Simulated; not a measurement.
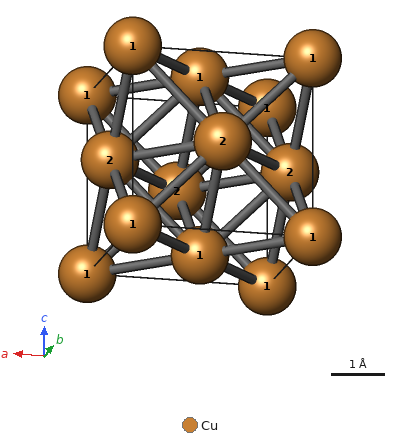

Fig. 1: The input geometry (ball-and-stick view of the cell 2 times as large as that of the calculation, set on its symmetry axes, seen at an oblique angle; atoms are numbered from 1 in the order of the input).

## Single-point calculation, with input and output: Cu

The run: single-point calculation of Cu (Fm-3m, 2 atoms in the cell). Method and program: DFT, PBEsol, all-electron LAPW, no spin polarisation.

Figures and captions count atoms from 1; the log counts them from 0 in places.

Log
```
LAPW: plane waves up to 8.944 Å⁻¹, error target 1.0e-3 eV per atom; small_component_spin mean_spin; Cu in spheres of 1.260 Å, 19 of its electrons in bands, Dirac shells [] (how accurate: hamiltonian.pseudopotentials.lapw.basis_error, Limitations)
Engine: dft, x86_64-unknown-linux-gnu
Pseudopotentials: kind: all_electron
Pseudopotential: Cu, LAPW, valence charge 19, lapw/all_electron/scalar/gaussian/Cu, Koelling and Harmon's equation, gaussian nucleus
Functional definition: PBEsol
  exchange = pbesol_x
  correlation = pbesol_c
Crystal: 2 atoms, lattice volume = 22.621 Å³
Basis set: ecut = 304.76033426500646 eV, 263 PW (Γ), exchange–correlation at level 2
Bands: 23, of which v1, the nominal top of the filled ones, is band 19 counted from 1 (18 counted from 0)
Symmetry: 32 space group operations
Space group: Fm-3m (ITA 225), of the structure as read, at distance tolerance 2.8e-5 Å
k-points: 315 of 3072
Non-local potential: Cu, projectors of the file, none
Initial density: superposition of atomic densities (chi_scale 0.1, normalization cell)
Initial wavefunctions: plane waves of lowest kinetic energy (no species holds an atomic orbital)
Functional: x = pbesol(κ = 0.804, μ = 0.12345679012345678), c = pbesol(β = 0.046)
iter 1 solved again at ethr=6.61e-4 eV; its pass at ethr=1.00e-1 eV (dr2=2.51e-1 eV) is discarded
SCF iter   1: F=—  HF=-89997.807990 eV  |F-HF|=—  |Δ(HF+E_count)|=         —  Δρ=4.94e-2  dr2=2.52e-1  ethr=6.61e-4  ⟨swp⟩=2.4  Hψ=50803  notcnv=0
preconditioner: auto → none  [metal: Δε(μ)=0.012 eV  Ē_g=10.101 eV  σ=0.100 eV  W_gap=0.03  n_scr=6 (ndim 8)  ℏωp=36.6 eV  f_vac=0.000  D(μ)=0.90/eV (n_scr^D=6)  sad-step TF]
SCF iter   2: F=—  HF=-89999.281660 eV  |F-HF|=—  |Δ(HF+E_count)|=    1.47e0  Δρ=2.28e-2  dr2=4.08e-2  ethr=6.61e-4  ⟨swp⟩=3.0  Hψ=25853  notcnv=0
iter 3 solved again at ethr=2.63e-6 eV; its pass at ethr=1.07e-4 eV (dr2=1.00e-3 eV) is discarded
SCF iter   3: F=—  HF=-89995.961920 eV  |F-HF|=—  |Δ(HF+E_count)|=    3.32e0  Δρ=2.48e-3  dr2=1.00e-3  ethr=2.63e-6  ⟨swp⟩=2.0  Hψ=40299  notcnv=0
SCF iter   4: F=—  HF=-89995.819117 eV  |F-HF|=—  |Δ(HF+E_count)|=   1.43e-1  Δρ=4.93e-3  dr2=2.62e-3  ethr=2.63e-6  ⟨swp⟩=3.0  Hψ=24305  notcnv=0
SCF iter   5: F=—  HF=-89995.807433 eV  |F-HF|=—  |Δ(HF+E_count)|=   1.17e-2  Δρ=7.01e-4  dr2=5.33e-5  ethr=2.63e-6  ⟨swp⟩=3.0  Hψ=22549  notcnv=0
SCF iter   6: F=—  HF=-89995.807289 eV  |F-HF|=—  |Δ(HF+E_count)|=   1.43e-4  Δρ=1.36e-5  dr2=2.49e-8  ethr=1.40e-7  ⟨swp⟩=2.1  Hψ=20778  notcnv=0
SCF iter   7: F=—  HF=-89995.807289 eV  |F-HF|=—  |Δ(HF+E_count)|=   2.95e-8  Δρ=1.74e-6  dr2=3.38e-10  ethr=6.55e-11  ⟨swp⟩=3.2  Hψ=24027  notcnv=0
SCF iter   8: F=-89995.807289 eV  HF=-89995.807289 eV  |F-HF|=2.91e-11  |Δ(HF+E_count)|=   6.18e-9  Δρ=1.85e-7  dr2=3.29e-12  ethr=1.62e-12 (applied; sched 1.00e-12)  ⟨swp⟩=3.0  Hψ=22975  notcnv=0
SCF 1 converged in 8 iterations: F = -89995.807289 eV  dr2 = 3.29e-12
SCF converged after 8 iterations
Free energy (F): -89995.807289 eV
Harris-Foulkes:  -89995.807289 eV  (|F-HF|=2.91e-11)
Internal energy: -89995.788027 eV  (E = F + TS)
E sigma→0 (E₀):  -89995.797658 eV
Entropy (-TS):   -0.019262 eV (-9.631 meV/atom)
Fermi energy:    17.374440 eV
--- Per-component energies (eV) ---
  E_band       = -697.351526
  E_kinetic    = 91532.728777
  E_xc         = -3607.211209
  E_electrostatic = -177921.305596  (all electrons and nuclei)
  E_smearing   = -0.019262  (= −TS)
  E_closure    = 0.000000  (closes the sum)
  E_atoms      = -89987.119702  (free atoms, spherical and without spin; not in F)
  Σ components = -89995.807289   (vs F -89995.807289, Δ=0.00e0)
  Basis errors (estimates in eV, not in F): energy 1.7e-4 per atom: plane waves 1.6e-4 (1.2e-4 summed), levels above the bands 1.2e-38, relativity 2.6e-9, radial functions 1.0e-5, core shells 2.2e-11; eigenvalues (radial functions only) 5.8e-7; not estimated: angular momenta, meshes, grids; target (lapw.basis_error) 1.0e-3; muffin-tin radii Cu 1.260 Å
--- Forces (eV/Å), atoms counted from 1 ---
  atom   1  Cu    -0.00000000    -0.00000000     0.00000000
  atom   2  Cu    -0.00000000     0.00000000     0.00000000
  max |Σ_I F_I| component: 3.20e-31 eV/Å
--- Stress (GPa, compression-positive) ---
        0.181867       0.000000      -0.000000
        0.000000       0.181867      -0.000000
       -0.000000      -0.000000      -0.156298
  P = ⅓ Tr σ = 0.0691 GPa (0.691 kbar)
--- Band table (eV; the first three rows and the last of 315) ---
  k-point 0: bands = ["-94.9953", "-94.9721", "-52.5722", "-52.4987", "-52.4987", "-52.4498", "-52.4495", "-52.4495", "7.5868", "12.2109", "12.7093", "14.2246", "14.2246", "14.2255", "15.1262", "15.1264", "15.7243", "15.8929", "15.8929", "18.7374", "24.7603", "30.6913", "30.6913"]
  k-point 1: bands = ["-94.9949", "-94.9721", "-52.5708", "-52.5008", "-52.4980", "-52.4525", "-52.4508", "-52.4497", "7.6849", "12.2583", "12.7376", "14.2000", "14.2427", "14.2491", "15.1081", "15.1283", "15.6882", "15.7142", "15.8792", "19.0163", "24.7928", "29.6271", "30.8347"]
  k-point 2: bands = ["-94.9936", "-94.9721", "-52.5667", "-52.5067", "-52.4960", "-52.4613", "-52.4536", "-52.4506", "7.9764", "12.3933", "12.8192", "14.1305", "14.2959", "14.3110", "15.0571", "15.1406", "15.3176", "15.5868", "15.8385", "19.7135", "24.8901", "27.5882", "31.2577"]
  k-point 314: bands = ["-94.9721", "-94.9721", "-52.5353", "-52.5353", "-52.5353", "-52.5353", "-52.4997", "-52.4997", "13.0026", "13.0026", "13.6590", "13.6590", "13.6590", "13.6590", "15.0752", "15.0752", "15.8946", "15.8946", "23.6805", "23.6805", "23.6805", "23.6805", "25.8628"]
```

The run was set up as follows.

The input
```yaml
crystal:
  lattice:
    - [-1.7816256478, 1.7816256478, 0.0]
    - [0.0, 0.0, 3.5632512955]
    - [1.7816256478, 1.7816256478, 0.0]
  atoms:
    - { symbol: Cu, position: [0.0, 0.0, 0.0] }
    - { symbol: Cu, position: [0.5, 0.5, 0.5] }
kpoints:
  mp_grid: { grid: [16, 12, 16] }
scf:
  occupations: { method: fermi_dirac, width: 0.1 }
  convergence: { dr2_threshold: 1.0e-08 }
hamiltonian:
  xc: pbesol
  pseudopotentials: { kind: all_electron, lapw: { basis_error: 0.001 } }
output:
  forces: true
  stress: true
  eigenvalues: true
```

Launched with:
```bash
dft run input.yaml --threads 2 --pin off --max-ram 4096MiB --backend cpu --events-out ev --progress --plain --runs-dir out
```

Summary

| quantity | value |
| --- | --- |
| outcome | converged |
| space group (tolerance 0.01 Å) | Fm-3m (225) |
| electrons in bands (core shells apart) | 38 |
| free energy | −89995.8073 eV |
| Fermi energy | 17.374 eV |
| pressure | 0.07 GPa |
| largest force (length of the vector) | under 0.001 eV/Å |
| hardware | 2 threads of Intel Xeon (Sapphire Rapids), 64 GiB of memory available, shared host |
| wall time | 30 s (CPU time 57 s) |
| peak memory | 0.83 GiB |

Notes

Settings chosen away from the usual ones: scf.convergence.dr2_threshold = 1e-08.
